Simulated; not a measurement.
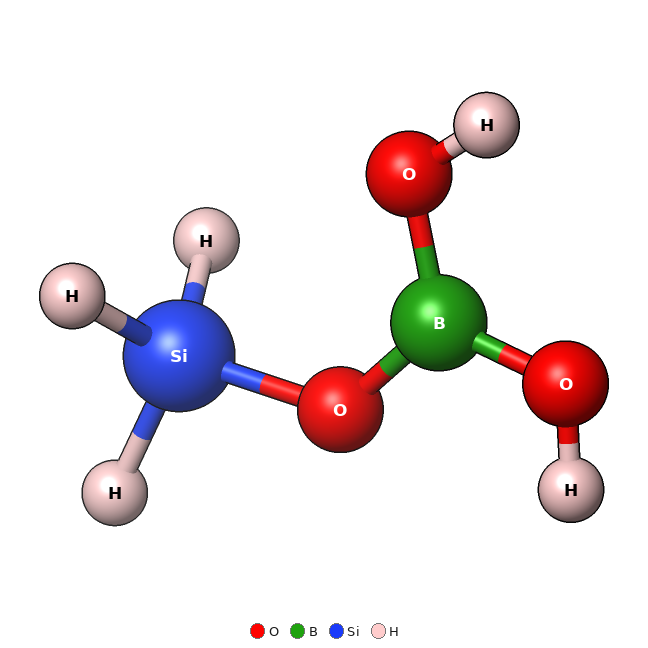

Computed geometry: PBE-D4/def2-SVP optimisation. No frequency run is at hand to confirm it as a minimum. Properties computed with RKS PBE-D4/def2-SVP.

What does the calculation give?

The species is BH5O3Si (`OB(O)O[SiH3]`).
- dipole moment: 0.76 D
- dispersion correction: −17.4 kJ/mol

Cost: the run behind this (10 atoms in its input) needed 25 s (wall time) on 4 threads of Arm Neoverse V1. The host was shared with other jobs. The program was a development build.
